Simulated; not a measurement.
**Phonons of PtS2 (P-3m1) against volume**

Aim: how do the optical modes of PtS2 (P-3m1) move with volume?

Main program and level: unnamed code; DFT PBE+D3(BJ), scalar-relativistic, plane waves, PAW; PAW set soft_1.

### 1. The starting structure

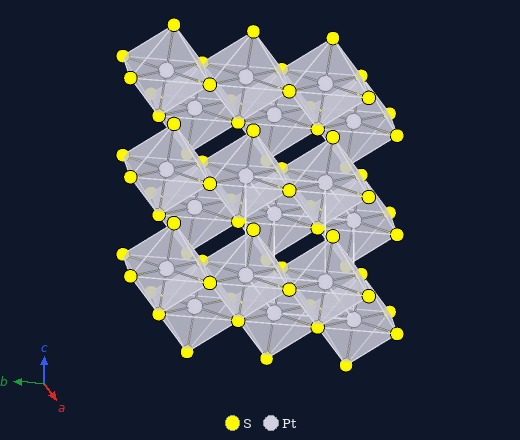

The cell as given, from a free direction (sulfur yellow, platinum light grey). 1×2×2 cells are drawn. Some periodic images of atoms are drawn too.

### 2. A rough relaxation first

A rough relaxation comes first, because large forces or stress need no tight tolerances yet.

Input file input.yaml:

```yaml
crystal:
  lattice:
    - [3.5432, 0.0, 0.0]
    - [-1.7716, 3.0685012107, 0.0]
    - [0.0, 0.0, 5.0388]
  atoms:
    - { symbol: S, position: [0.33333333, 0.66666667, 0.227] }
    - { symbol: S, position: [0.66666667, 0.33333333, 0.773] }
    - { symbol: Pt, position: [0.0, 0.0, 0.0] }
kpoints:
  mp_grid: { grid: [6, 6, 4] }
hamiltonian:
  xc: pbe
  dispersion: d3bj
  pseudopotentials: { kind: paw, paw: { folder: soft_1 } }
scf:
  occupations: { method: gaussian, width: 0.1 }
output:
  forces: true
  stress: true
  eigenvalues: true
relax:
  adjacent_minimum: "off"
  f_tol: 0.05
  max_steps: 80
  cell: { stress_tol: 0.5 }
```

Run with:

```
$ dft run input.yaml --threads 4 --pin off --max-ram 10240MiB --backend cpu --events-out ev --progress --plain --runs-dir out
```

Numbers of over 12 decimals in the logs are rounded to 6 here.

The log of the run:

```text
The last accepted step is kept in <dir> (removed where the run ends without a failure and the disk answers)
Engine: dft, x86_64-unknown-linux-gnu
Pseudopotentials: kind: paw
Pseudopotential: S, paw, valence charge 6, recommended cutoff 420 eV (normal), soft_1/S.paw
Pseudopotential: Pt, paw, valence charge 18, recommended cutoff 420 eV (normal), soft_1/Pt.paw
Functional definition: PBE
[...]
cell:  # Å, volume = 52.7524 Å³
    - [3.577977, 0, 1.2033470828392567e-17]
    - [-1.788989, 3.098619, -6.016735414196287e-18]
    - [1.7112850759199588e-17, 0, 4.758135]
  atoms:
    - { symbol: S, position: [0.333333, 0.666667, 0.254602] }
    - { symbol: S, position: [0.666667, 0.333333, 0.745398] }
    - { symbol: Pt, position: [0, 0, -1.778744534256867e-18] }
[key lines of the parts left out:]
SCF converged after 6 iterations
Free energy (F): -14331.151683 eV
Fermi energy:    12.125859 eV
P = ⅓ Tr σ = -0.2158 GPa (-2.158 kbar)
```

Wall time 2.7 s (4 threads of AMD EPYC 7B13 (Zen 3), shared host); peak memory 0.4 GiB; 8 s of CPU time.

Relaxation path:

```csv
step,energy less that of the first step (eV),largest force component (eV/Å),pressure (GPa),volume (Å³)
1,0.0000,1.2926,7.80,54.78
2,-0.1164,0.2903,0.78,51.90
3,-0.1359,0.0438,-0.80,53.24
4,-0.1374,0.0102,-0.21,52.75
5*,-0.1369,0.0102,-0.22,52.75
```

Relaxation steps marked * repeat the geometry before them on a plane-wave basis chosen anew for their cell, so energy and pressure can jump there.

The run keeps the 12 symmetry operations that it works with, so distortions that break them were not tested.

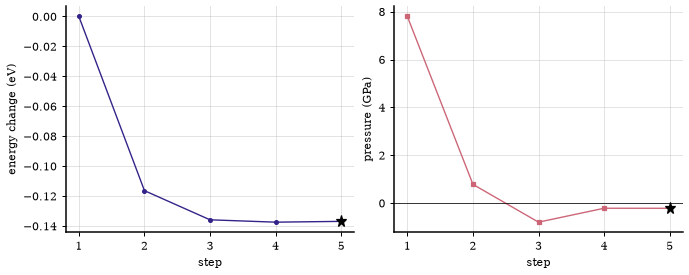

Energy and pressure along the relaxation. Stars mark steps on a basis chosen anew.

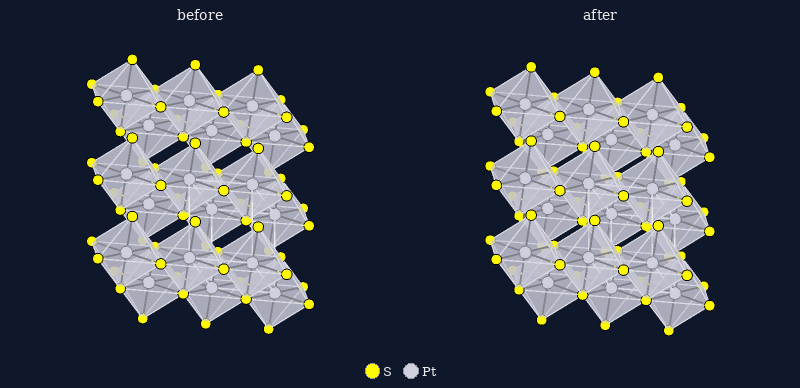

Before and after, at one scale.

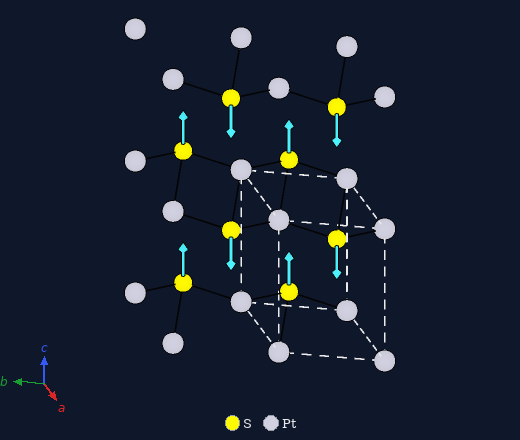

Displacements in the relaxation, exaggerated, measured against the changing cell; the longest in the cell stands for 0.13 Å. Bonds to atoms that aren't drawn are left out. 1×2×2 cells are drawn. Some periodic images of atoms are drawn too.

```csv
"conventional cell, symmetrised",before,after,change
a (Å),3.543,3.578,+1.0 %
b (Å),3.543,3.578,+1.0 %
c (Å),5.039,4.758,-5.6 %
volume (Å³/atom),18.26,17.58,-3.7 %
```

The atoms that moved most (Å, as changes of fractional coordinates times the final cell):

```csv
atom,dx,dy,dz,length
S2,0.000,0.000,-0.131,0.131
S1,0.000,0.000,0.131,0.131
```

The relaxed structure:

```cif
data_structure
_symmetry_space_group_name_H-M 'P 1'
_symmetry_Int_Tables_number 1
_cell_length_a 3.5780
_cell_length_b 3.5780
_cell_length_c 4.7581
_cell_angle_alpha 90.000
_cell_angle_beta 90.000
_cell_angle_gamma 120.000
_cell_volume 52.75
loop_
_atom_site_label
_atom_site_type_symbol
_atom_site_fract_x
_atom_site_fract_y
_atom_site_fract_z
_atom_site_occupancy
S1 S 0.33333 0.66667 0.25460 1
S2 S 0.66667 0.33333 0.74540 1
Pt3 Pt 0.00000 0.00000 0.00000 1
```

A gap read on the k-mesh alone can miss the band edges.

Numbers from this step:

* pressure: -0.2158 GPa
* volume per atom: 17.58 Å³
* gap on the k-mesh: 0.2084 eV

In this step the volume went from 18.26 to 17.58 Å³/atom.

### 3. Relaxation

The cell and atoms are relaxed, since residual forces and stress would shift the frequencies.

input.yaml, the sections that differ from step 2:

```yaml
crystal:
  lattice:
    - [3.5779770718, 0.0, 0.0]
    - [-1.7889885359, 3.0986190384, 0.0]
    - [0.0, 0.0, 4.7581350913]
  atoms:
    - { symbol: S, position: [0.3333333333, 0.6666666667, 0.2546022568] }
    - { symbol: S, position: [0.6666666667, 0.3333333333, 0.7453977432] }
    - { symbol: Pt, position: [0.0, 0.0, 0.0] }
kpoints:
  mp_grid: { grid: [12, 12, 8] }
scf:
  occupations: { method: gaussian, width: 0.01 }
relax:
  adjacent_minimum: "off"
  f_tol: 0.005
  max_steps: 80
  cell: { stress_tol: 0.05 }
# hamiltonian, output: as in step 2
```

The log of the run:

```text
[...]
Crystal: 3 atoms, lattice volume = 52.752 Å³
Basis set: ecut = 420 eV, 1005 PW (Γ), exchange–correlation on 48×48×64 points (8 copies of the dense FFT grid, shifted against one another)
Bands: 19, of which v1, the nominal top of the filled ones, is band 15 counted from 1 (14 counted from 0)
Symmetry: 12 space group operations
[...]
k-points: 131 of 1152
[...]
--- Relaxed structure (5 steps of the walk, 5 accepted, 1 SCFs on fresh bases) ---
[...]
cell:  # Å, volume = 51.8555 Å³
    - [3.583086, 0, -8.428696564159359e-18]
    - [-1.791543, 3.103043, 4.2143482820796835e-18]
    - [-1.1208813273714826e-17, 0, 4.663908]
  atoms:
    - { symbol: S, position: [0.333333, 0.666667, 0.258645] }
    - { symbol: S, position: [0.666667, 0.333333, 0.741355] }
    - { symbol: Pt, position: [0, 0, -2.430536954346754e-19] }
[key lines of the parts left out:]
SCF converged after 6 iterations
Free energy (F): -14331.159543 eV
Fermi energy:    12.512871 eV
P = ⅓ Tr σ = 0.0006 GPa (0.006 kbar)
```

It took 9 s on 4 threads; peak memory 0.48 GiB; 32 s of CPU time.

The steps of the relaxation:

```csv
step,energy less that of the first step (eV),largest force component (eV/Å),pressure (GPa),volume (Å³)
1,0.0000,0.0081,-0.28,52.75
2,-0.0016,0.0026,0.01,52.22
3,-0.0022,0.0223,0.07,51.74
4,-0.0023,0.0059,-0.02,51.84
5,-0.0023,0.0007,0.00,51.86
6*,-0.0021,0.0008,0.00,51.86
```

Relaxation steps marked * repeat the geometry before them on a plane-wave basis chosen anew for their cell, so energy and pressure can jump there.

The run keeps the 12 symmetry operations that it works with, so distortions that break them were not tested.

```csv
"conventional cell, symmetrised",before,after,change
a (Å),3.578,3.583,+0.1 %
b (Å),3.578,3.583,+0.1 %
c (Å),4.758,4.664,-2.0 %
volume (Å³/atom),17.58,17.29,-1.7 %
```

The atoms that moved most (Å, as changes of fractional coordinates times the final cell):

```csv
atom,dx,dy,dz,length
S2,0.000,0.000,-0.019,0.019
S1,0.000,0.000,0.019,0.019
```

The relaxed structure:

```xyz
3
Lattice="3.5831 0.0000 0.0000 -1.7915 3.1030 0.0000 0.0000 0.0000 4.6639" Properties=species:S:1:pos:R:3 pbc="T T T"
S     0.0000    2.0687    1.2063
S     1.7915    1.0343    3.4576
Pt    0.0000    0.0000    0.0000
```

Numbers from this step:

```yaml
pressure: 6.36e-4 GPa
volume_per_atom: 17.29 Å³
gap_on_the_k_mesh: 0.05738 eV
```

In this step the volume went from 17.58 to 17.29 Å³/atom.

### 4. Tight relaxation

Phonons need small forces and stress, so the relaxation is finished with tight tolerances on 12×12×8 k points.

input.yaml, the sections that differ from step 3:

```yaml
crystal:
  lattice:
    - [3.5830856959, 0.0, 0.0]
    - [-1.7915428479, 3.1030432365, 0.0]
    - [0.0, 0.0, 4.6639075041]
  atoms:
    - { symbol: S, position: [0.3333333333, 0.6666666667, 0.2586449272] }
    - { symbol: S, position: [0.6666666667, 0.3333333333, 0.7413550728] }
    - { symbol: Pt, position: [0.0, 0.0, 0.0] }
relax:
  adjacent_minimum: "off"
  f_tol: 0.001
  max_steps: 60
  cell: { stress_tol: 0.01 }
# kpoints, hamiltonian, scf, output: as in step 3
```

The log of the run:

```text
[...]
Crystal: 3 atoms, lattice volume = 51.856 Å³
Basis set: ecut = 420 eV, 993 PW (Γ), exchange–correlation on 48×48×64 points (8 copies of the dense FFT grid, shifted against one another)
Bands: 19, of which v1, the nominal top of the filled ones, is band 15 counted from 1 (14 counted from 0)
Symmetry: 12 space group operations
[...]
k-points: 131 of 1152
[...]
--- Relaxed structure (1 steps of the walk, 1 accepted, 1 SCFs on fresh bases) ---
[...]
cell:  # Å, volume = 51.8555 Å³
    - [3.583086, -2.886740003281369e-11, 0.0]
    - [-1.791543, 3.103043, 0.0]
    - [0.0, 0.0, 4.6639075041]
  atoms:
    - { symbol: S, position: [0.333333, 0.666667, 0.2586449272] }
    - { symbol: S, position: [0.666667, 0.333333, 0.7413550728] }
    - { symbol: Pt, position: [0.0, 0.0, 0.0] }
[key lines of the parts left out:]
SCF converged after 8 iterations
Free energy (F): -14331.159543 eV
Fermi energy:    12.512871 eV
P = ⅓ Tr σ = 0.0006 GPa (0.006 kbar)
```

The job ended after 3.8 s (4 threads; peak memory 0.48 GiB).

Little changed from the start: no atom moved by 0.005 Å and no cell edge by 0.1 %.

The largest force component left is 0.77 meV/Å and the pressure is 0.001 GPa, within the tolerances set. The cell now holds 17.29 Å³/atom.

### 5. Zone-centre response at rest

The force constants come from the linear response of the density to a displacement.

The modes at rest are the reference of the series.

input.yaml, the sections that differ from step 4:

```yaml
crystal:
  lattice:
    - [3.5830856959, 0.0, 0.0]
    - [-1.7915428479, 3.1030432366, 0.0]
    - [0.0, 0.0, 4.6639075041]
  atoms:
    - { symbol: S, position: [0.3333333333, 0.6666666667, 0.2586449272] }
    - { symbol: S, position: [0.6666666667, 0.3333333333, 0.7413550728] }
    - { symbol: Pt, position: [0.0, 0.0, 0.0] }
output:
  eigenvalues: true
phonons:
  method: dfpt
# kpoints, hamiltonian, scf: as in step 4
# relax: removed
```

The log of the run:

```text
[...]
Crystal: 3 atoms, lattice volume = 51.856 Å³
Basis set: ecut = 420 eV, 993 PW (Γ), exchange–correlation on 48×48×64 points (8 copies of the dense FFT grid, shifted against one another)
Bands: 19, of which v1, the nominal top of the filled ones, is band 15 counted from 1 (14 counted from 0)
Symmetry: 12 space group operations
k-points: 320 of 1152 (irreducible under 2 space group operations, time reversal used)
[...]
SCF iter   1: F=—  HF=-14331.672596 eV  |F-HF|=—  |Δ(HF+E_count)|=         —  Δρ=7.85e-2  dr2=2.82e0  ethr=3.10e-3  ⟨swp⟩=6.4  Hψ=33915  notcnv=0
[...]
SCF iter  10: F=-14331.159543 eV  HF=-14331.159543 eV  |F-HF|=7.28e-12  |Δ(HF+E_count)|=  6.00e-11  Δρ=8.35e-8  dr2=2.93e-12  ethr=1.00e-12  ⟨swp⟩=7.0  Hψ=30704  notcnv=0
SCF 1 converged in 10 iterations: F = -14331.159543 eV  dr2 = 2.93e-12
[...]
DFPT response loops at Γ: preconditioner auto → Kerker (q_TF=auto, 2.490 Å⁻¹) (partly filled bands, converged f_vac=0.002); β = 1.00, the filter's whole step (`scf.mixing.beta` (0.50) is not read by the response loops under this deck's `scf.mixing.preconditioner`; to damp them name `kerker` or `kerker_dos`, under which they read `scf.mixing.beta`, and type it under 1.00, their step now; both keys bind the ground state too); Broyden in place of MSR1
SCF converged after 10 iterations
Free energy (F): -14331.159543 eV
[...]
Internal energy: -14331.159543 eV  (E = F + TS)
E sigma→0 (E₀):  -14331.159543 eV
Fermi energy:    12.512871 eV
[...]
--- Band table (eV; the first three rows and the last of 320) ---
  k-point 0: bands = [... 11 lower, 9.9526, 10.8349, 10.8349, 12.4857, 13.5988, 13.5988, 16.0318, 17.4209]
  k-point 1: bands = [... 11 lower, 9.9158, 10.7458, 10.7458, 12.1886, 13.7536, 13.7536, 16.2040, 17.7291]
  k-point 2: bands = [... 11 lower, 9.7659, 10.5506, 10.5506, 11.5622, 14.1265, 14.1265, 16.6908, 18.3978]
  k-point 319: bands = [... 11 lower, 8.8792, 9.1590, 9.6204, 10.2247, 13.9125, 14.1400, 18.4830, 18.9691]
--- Phonons (Γ-DFPT): 4 representative perturbations + reference, on 320 of 1152 k-points (Σ response iterations 12) ---
  k mesh reduced under 2 symmetry operations, with k and −k counted as one. Each operation leaves every solved perturbation unchanged. A smaller set is not used because it would not reduce the number of displacements times k-points to solve
  ASR residual: 1.422e-5 → 0.000e0 eV/Å²; symmetrization residual: 8.233e-6 eV/Å²
  pairwise dispersion correction: d3bj (s6 = 1.0, s8 = 0.7875, a1 = 0.4289, a2_bohr = 4.4407), with the weights of each atom's references fixed at the reference crystal's, and the forces and stress that the weights' published response gives there kept as a pressure on the atom's counted neighbours (hamiltonian.dispersion)
  ASR residual per site (eV/Å²): 1.23e-5 1.23e-5 1.42e-5
  Γ frequencies (cm⁻¹): 0.00 0.00 0.00 294.25 294.25 303.11 303.11 320.22 331.69
  non-analytic LO–TO correction: not included (Born effective charges unavailable; polar crystals: no LO–TO splitting at Γ)
```

It took 25 s on 4 threads; peak memory 1.1 GiB; 93 s of CPU time.

This step gave:

- sum-rule residual before enforcement: 1.42e-5 eV/Å²
- point group: -3m
- highest optical mode at the zone centre (no LO-TO term): 331.7 cm⁻¹
- lowest optical zone-centre mode: 294.2 cm⁻¹

Without the LO-TO term. Patterns of degenerate modes are one choice out of their space. Modes at Γ, with each element's share of the kinetic energy:

```csv
mode,frequency (cm⁻¹),symmetry,S %,Pt %
1,0.0,acoustic,25,75
2,0.0,acoustic,25,75
3,0.0,acoustic,25,75
4,294.2,Eg,100,0
5,294.2,Eg,100,0
6,303.1,Eu,75,25
7,303.1,Eu,75,25
8,320.2,A2u,75,25
9,331.7,A1g,100,0
```

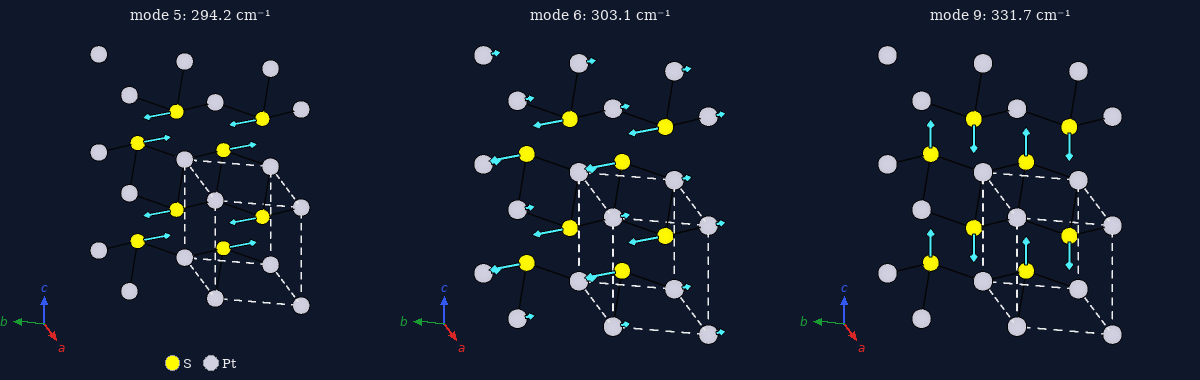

Displacement patterns of modes 5, 6 and 9 at Γ; arrows are exaggerated. Bonds to atoms that aren't drawn are left out. 1×2×2 cells are drawn. Some periodic images of atoms are drawn too.

Before it was imposed, the acoustic sum rule was missed by 1.4e-5 eV/Å². Small misses are needed for a sound result but don't prove that mesh and cutoff are converged. The lowest optical mode is real, 294 cm⁻¹.

### 6. Relaxation of a member: 1.06 times the volume at rest

The cell is set to 1.06 times the volume at rest, and shape and atoms relax at that volume.

input.yaml, the sections that differ from step 5:

```yaml
crystal:
  lattice:
    - [3.6081390161, 0.0, 0.0]
    - [-1.804069508, 3.1247400483, 0.0]
    - [0.0, 0.0, 4.8753259952]
  atoms:
    - { symbol: S, position: [0.3333333333, 0.6666666667, 0.2499808215] }
    - { symbol: S, position: [0.6666666667, 0.3333333333, 0.7500191785] }
    - { symbol: Pt, position: [0.0, 0.0, 0.0] }
output:
  forces: true
  stress: true
  eigenvalues: true
relax:
  adjacent_minimum: "off"
  f_tol: 0.001
  max_steps: 60
  cell: { stress_tol: 0.01, fix: [volume] }
# kpoints, hamiltonian, scf: as in step 5
# phonons: removed
```

The log of the run:

```text
[...]
Crystal: 3 atoms, lattice volume = 54.967 Å³
Basis set: ecut = 420 eV, 1049 PW (Γ), exchange–correlation on 50×50×72 points (8 copies of the dense FFT grid, shifted against one another)
Bands: 19, of which v1, the nominal top of the filled ones, is band 15 counted from 1 (14 counted from 0)
Symmetry: 12 space group operations
[...]
k-points: 131 of 1152
[...]
--- Relaxed structure (4 steps of the walk, 4 accepted, 1 SCFs on fresh bases) ---
[...]
cell:  # Å, volume = 54.9668 Å³
    - [3.584641, -2.8679486320753e-11, -1.5161095765435476e-18]
    - [-1.792320, 3.104390, 7.580547882612504e-19]
    - [-2.048570855265279e-18, 0, 4.939454]
  atoms:
    - { symbol: S, position: [0.333333, 0.666667, 0.245666] }
    - { symbol: S, position: [0.666667, 0.333333, 0.754334] }
    - { symbol: Pt, position: [0, 0, 0.0] }
[key lines of the parts left out:]
SCF converged after 6 iterations
Free energy (F): -14331.142095 eV
Fermi energy:    11.350339 eV
P = ⅓ Tr σ = -1.5514 GPa (-15.514 kbar)
```

The job ended after 8.2 s (4 threads; peak memory 0.5 GiB; 30 s of CPU time).

Relaxation path:

```csv
step,energy less that of the first step (eV),largest force component (eV/Å),pressure (GPa),volume (Å³)
1,0.0000,0.2203,-3.72,54.97
2,-0.0067,0.0453,-1.60,54.97
3,-0.0071,0.0006,-1.57,54.97
4,-0.0071,0.0000,-1.55,54.97
5*,-0.0071,0.0000,-1.55,54.97
```

Relaxation steps marked * repeat the geometry before them on a plane-wave basis chosen anew for their cell, so energy and pressure can jump there.

The run keeps the 12 symmetry operations that it works with, so distortions that break them were not tested.

```csv
"conventional cell, symmetrised",before,after,change
a (Å),3.608,3.585,-0.7 %
b (Å),3.608,3.585,-0.7 %
c (Å),4.875,4.939,+1.3 %
volume (Å³/atom),18.32,18.32,-0.0 %
```

The atoms that moved most (Å, as changes of fractional coordinates times the final cell):

```csv
atom,dx,dy,dz,length
S2,0.000,0.000,0.021,0.021
S1,0.000,0.000,-0.021,0.021
```

Final coordinates:

```xyz
3
Lattice="3.5846 0.0000 0.0000 -1.7923 3.1044 0.0000 0.0000 0.0000 4.9395" Properties=species:S:1:pos:R:3 pbc="T T T"
S     0.0000    2.0696    1.2135
S     1.7923    1.0348    3.7260
Pt    0.0000    0.0000    0.0000
```

This step gave:

- pressure: -1.551 GPa
- gap on the k-mesh: 0.5034 eV
- volume per atom: 18.32 Å³

The largest force component left is 0.030 meV/Å, at a pressure of -1.55 GPa.

(Part 1 of 2 ends here.)

[Logs are printed without paths, hosts, clocks, repeated set-up lines and the standing remarks that a program may print on its own settings, such as how far it seeks lower states.]

[Hosts, paths, dates, database ids (printed as entryN), source tags and the programs' standing remarks are cut or masked in the printed files.]
